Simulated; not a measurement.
A series of calculations on CH7ClOSi

**1. Relaxation**

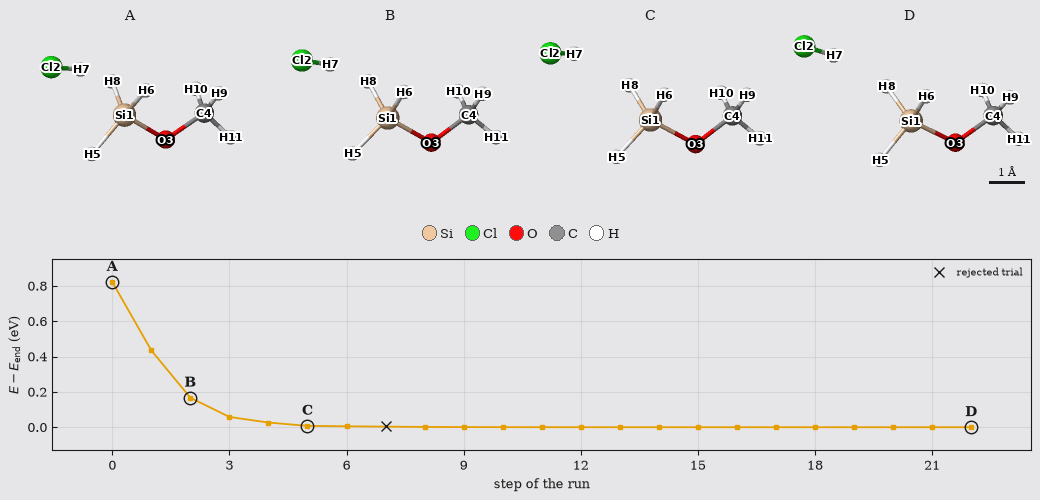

Frames of a relaxation of CH₇ClOSi (started from a transition state, displaced along its imaginary mode), marked on the history of the run. A ball-and-stick model, seen at a tilt.

Method: RKS PBE0-D4/def2-TZVP. Set-up: force threshold 0.005 eV/Å; at most 200 steps.

Describe the path.

Answer. The largest move after the best rigid fit is that of Cl2, 0.99 Å. By element the largest moves are Cl 0.99 Å, H 0.91 Å, O 0.29 Å, C 0.28 Å, Si 0.26 Å. Near-neighbour distances that change, for instance: Si1–Cl2 2.644 → 3.874 Å, Si1–H7 1.857 → 2.931 Å, Cl2–H7 1.398 → 1.284 Å, Si1–H8 1.480 → 1.499 Å. Among the angles between lasting bonds that change: O3–Si1–H8 95.1° → 110.2°, H5–Si1–H8 117.3° → 109.5°, H5–Si1–H6 119.2° → 111.4°. After 21 accepted moves (22 points after the start) the energy has fallen by 0.822 eV. Largest force component: 1.4 eV/Å at the start, 0.0028 eV/Å at the end. The line search rejected the trial step at point 7 of the run, counted from 0. Cost: 84 s on 4 threads of AMD EPYC 7R43 64-Core, with other jobs on the host. From step 0 to 2: H7 moves most (0.37 Å), energy −0.655 eV. From step 2 to 5: H7 moves most (0.57 Å), energy −0.159 eV. From step 5 to 22: Cl2 moves most (0.30 Å), energy −0.008 eV.

| step | E − E(0), eV | largest force component, eV/Å | note |
| --- | --- | --- | --- |
| 0 | 0.0000 | 1.3906 |  |
| 1 | -0.3874 | 1.3004 |  |
| 2 | -0.6552 | 0.6413 |  |
| 3 | -0.7639 | 0.1861 |  |
| 4 | -0.7956 | 0.3378 |  |
| 5 | -0.8144 | 0.1293 |  |
| 6 | -0.8169 | 0.1231 |  |
| 7 | -0.8145 | 0.3235 | rejected |
| 8 | -0.8206 | 0.0213 |  |
| 9 | -0.8213 | 0.0953 |  |
| 10 | -0.8217 | 0.0274 |  |
| 11 | -0.8219 | 0.0193 |  |
| 12 | -0.8220 | 0.0381 |  |
| 13 | -0.8221 | 0.0089 |  |
| 14 | -0.8221 | 0.0061 |  |
| 15 | -0.8221 | 0.0063 |  |
| 16 | -0.8221 | 0.0063 |  |
| 17 | -0.8221 | 0.0087 |  |
| 18 | -0.8221 | 0.0079 |  |
| 19 | -0.8221 | 0.0040 |  |
| 20 | -0.8222 | 0.0034 |  |
| 21 | -0.8222 | 0.0039 |  |
| 22 | -0.8222 | 0.0028 |  |

**2. Relaxation**

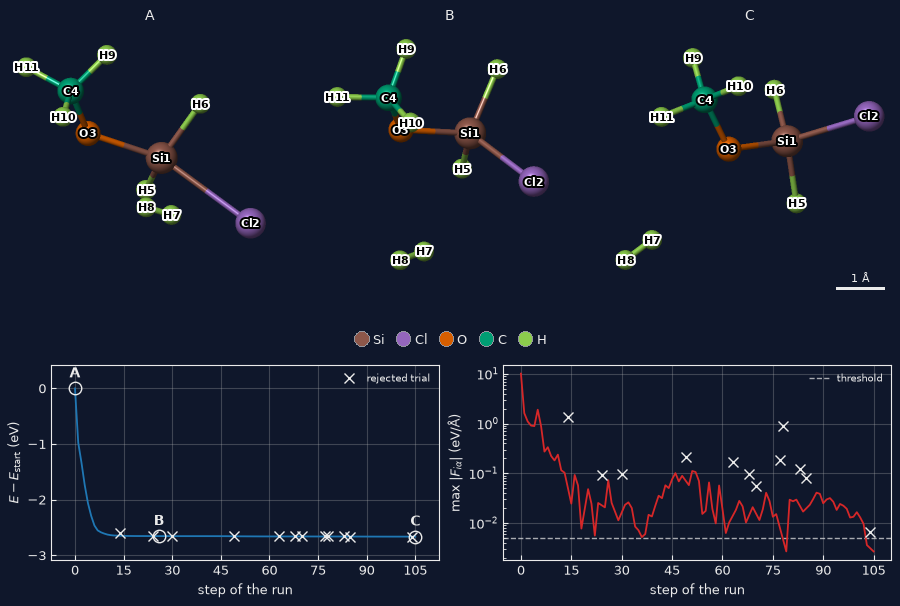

Frames of a relaxation of CH7ClOSi (started from a transition state, displaced along its imaginary mode), marked on the history of the run. A ball-and-stick model, seen from a free direction.

The calculation used RKS PBE0-D4/def2-TZVP.

Input
```yaml
crystal:
  periodic: [false, false, false]
  atoms:
    - {symbol: Si, position_ang: [0.996625, -0.408183, -0.351762]}
    - {symbol: Cl, position_ang: [2.429036, -1.737786, 0.938614]}
    - {symbol: O, position_ang: [-0.514875, 0.123584, -0.863366]}
    - {symbol: C, position_ang: [-1.332324, 1.107404, -0.249212]}
    - {symbol: H, position_ang: [1.330509, -1.197883, -1.524258]}
    - {symbol: H, position_ang: [1.525093, 0.776887, 0.324003]}
    - {symbol: H, position_ang: [0.403537, -1.475338, 1.051586]}
    - {symbol: H, position_ang: [-0.153173, -1.302922, 0.938755]}
    - {symbol: H, position_ang: [-0.734382, 1.891773, 0.224650]}
    - {symbol: H, position_ang: [-1.971728, 0.649264, 0.508400]}
    - {symbol: H, position_ang: [-1.978318, 1.573099, -0.997311]}
basis:
  gaussian: {orbitals: def2-TZVP}
hamiltonian: {xc: pbe0, dispersion: d4}
relax: {f_tol: 0.005, max_steps: 200}
```

Launched with:
```bash
dft run in.yaml --threads 4 --pin off --events-out ev --progress --plain --max-ram 9574MiB
```

What happens along the run?

Over 93 accepted moves (105 points after the start) the energy falls by 2.663 eV. Largest force component: 10 eV/Å at the start, 0.0027 eV/Å at the end. The line search rejected the trial steps at points 14, 24, 30, 49, 63, 68, 70, 77 and more of the run, counted from 0. The forces were under the threshold at step 79 (counted from 0), but the run went on from there. H8 moves most after the best rigid fit: 2.78 Å. By element the largest moves are H 2.78 Å, Cl 2.35 Å, O 1.01 Å, C 0.76 Å, Si 0.69 Å. Among the contacts that change: Cl2–H7 2.046 → 5.312 Å, Si1–H8 1.946 → 4.624 Å, Si1–H7 1.860 → 3.878 Å, Si1–Cl2 2.342 → 2.056 Å. Bond angles that change, for instance: Cl2–Si1–O3 153.7° → 111.0°, H5–Si1–H6 136.9° → 113.3°, Cl2–Si1–H5 89.7° → 108.8°. The run took 5.7 min on 4 threads of AMD EPYC 7R43 64-Core, on a shared host. From step 0 to 26: H8 moves most (1.90 Å), energy −2.654 eV. From step 26 to 105: Cl2 moves most (1.84 Å), energy −0.009 eV.

```json
{"step": "0", "E − E(0), eV": "0.0000", "largest force component, eV/Å": "10.0949", "note": ""}
{"step": "1", "E − E(0), eV": "-0.9747", "largest force component, eV/Å": "1.6168", "note": ""}
{"step": "2", "E − E(0), eV": "-1.3337", "largest force component, eV/Å": "1.1042", "note": ""}
{"step": "3", "E − E(0), eV": "-1.7359", "largest force component, eV/Å": "0.9105", "note": ""}
{"step": "4", "E − E(0), eV": "-2.0622", "largest force component, eV/Å": "0.8889", "note": ""}
{"step": "5", "E − E(0), eV": "-2.2909", "largest force component, eV/Å": "1.8978", "note": ""}
{"step": "6", "E − E(0), eV": "-2.4637", "largest force component, eV/Å": "0.8830", "note": ""}
{"step": "7", "E − E(0), eV": "-2.5511", "largest force component, eV/Å": "0.2727", "note": ""}
{"step": "8", "E − E(0), eV": "-2.5852", "largest force component, eV/Å": "0.3342", "note": ""}
{"step": "9", "E − E(0), eV": "-2.6079", "largest force component, eV/Å": "0.2221", "note": ""}
{"step": "10", "E − E(0), eV": "-2.6260", "largest force component, eV/Å": "0.1814", "note": ""}
{"step": "15", "E − E(0), eV": "-2.6500", "largest force component, eV/Å": "0.0245", "note": ""}
{"step": "20", "E − E(0), eV": "-2.6527", "largest force component, eV/Å": "0.0479", "note": ""}
{"step": "25", "E − E(0), eV": "-2.6535", "largest force component, eV/Å": "0.0206", "note": ""}
{"step": "30", "E − E(0), eV": "-2.6538", "largest force component, eV/Å": "0.0965", "note": "rejected"}
{"step": "35", "E − E(0), eV": "-2.6545", "largest force component, eV/Å": "0.0071", "note": ""}
{"step": "40", "E − E(0), eV": "-2.6546", "largest force component, eV/Å": "0.0222", "note": ""}
{"step": "45", "E − E(0), eV": "-2.6549", "largest force component, eV/Å": "0.0756", "note": ""}
{"step": "50", "E − E(0), eV": "-2.6567", "largest force component, eV/Å": "0.0577", "note": ""}
{"step": "55", "E − E(0), eV": "-2.6587", "largest force component, eV/Å": "0.0175", "note": ""}
{"step": "60", "E − E(0), eV": "-2.6594", "largest force component, eV/Å": "0.0191", "note": ""}
{"step": "65", "E − E(0), eV": "-2.6597", "largest force component, eV/Å": "0.0278", "note": ""}
{"step": "70", "E − E(0), eV": "-2.6599", "largest force component, eV/Å": "0.0551", "note": "rejected"}
{"step": "75", "E − E(0), eV": "-2.6604", "largest force component, eV/Å": "0.0133", "note": ""}
{"step": "80", "E − E(0), eV": "-2.6608", "largest force component, eV/Å": "0.0294", "note": ""}
{"step": "85", "E − E(0), eV": "-2.6611", "largest force component, eV/Å": "0.0797", "note": "rejected"}
{"step": "90", "E − E(0), eV": "-2.6621", "largest force component, eV/Å": "0.0249", "note": ""}
{"step": "95", "E − E(0), eV": "-2.6628", "largest force component, eV/Å": "0.0241", "note": ""}
{"step": "100", "E − E(0), eV": "-2.6630", "largest force component, eV/Å": "0.0165", "note": ""}
{"step": "105", "E − E(0), eV": "-2.6630", "largest force component, eV/Å": "0.0027", "note": ""}
```

**3. Reaction**

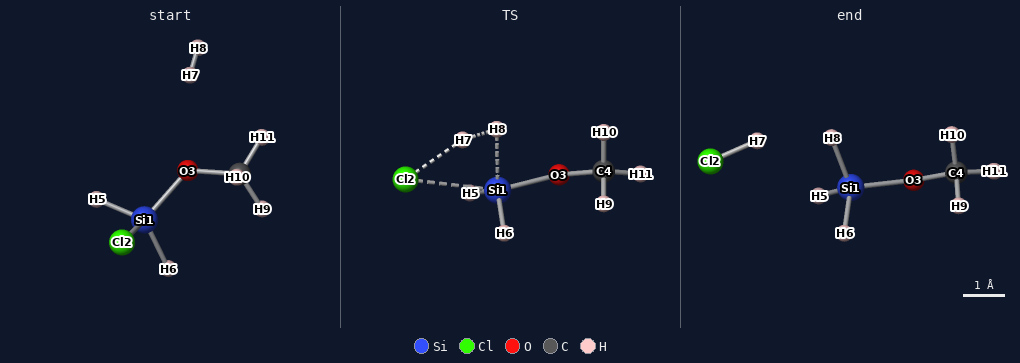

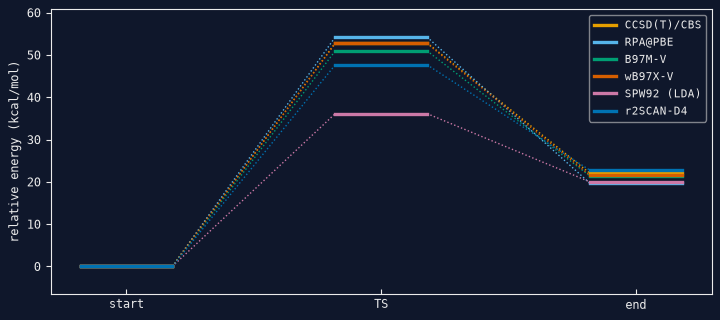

A reaction step of CH$_{7}$ClOSi, with its energy diagram. The picture is a ball-and-stick view, seen from a free direction. Dashed sticks mark bonds that form or break.

Stationary points at PBE0-D4/def2-TZVP, single-point energies with CCSD(T)/CBS, RPA@PBE, B97M-V, wB97X-V, SPW92 (LDA), r2SCAN-D4 (def2-TZVPP where no basis is named). The energies are electronic, without zero-point or thermal terms, and both ends are the minima reached downhill from the saddle, with any fragments still in contact. CCSD(T)/CBS stands for a frozen-core estimate: MP2 correlation extrapolated from def2-TZVPP and def2-QZVPP, CCSD(T) minus MP2 from the smaller set.

Question: What happens, and what does it cost?

Answer: Counted by bonded pieces, the start holds CH₅ClOSi + H₂ and the end holds CH₆OSi + HCl. From the start over the saddle to the end, bonds form: Si1–H8 (4.62 → 1.71 → 1.50 Å), Cl2–H7 (5.31 → 1.72 → 1.28 Å). Bonds break: Si1–Cl2 (2.06 → 2.49 → 3.87 Å), H7–H8 (0.75 → 0.90 → 1.96 Å). The saddle has one imaginary mode, 694i cm⁻¹. With CCSD(T)/CBS the barrier is 52.9 kcal/mol from the start and 30.8 kcal/mol from the end, and the end lies 22.1 kcal/mol above the start.

```
      level  barrier from the start (kcal/mol)  barrier from the end (kcal/mol)  the end less the start (kcal/mol)
CCSD(T)/CBS                               52.9                             30.8                               22.1
    RPA@PBE                               54.3                             34.6                               19.7
     B97M-V                               51.0                             29.6                               21.4
    wB97X-V                               52.7                             31.2                               21.6
SPW92 (LDA)                               36.2                             16.2                               20.0
  r2SCAN-D4                               47.7                             25.0                               22.7
```

Against CCSD(T)/CBS, wB97X-V comes closest on the barrier from the start (−0.2 kcal/mol) and SPW92 (LDA) misses most (−16.7 kcal/mol).

Limits of the set-up: the start holds two separate molecules, 2.6 Å apart at their closest, whose relative position is a soft coordinate.
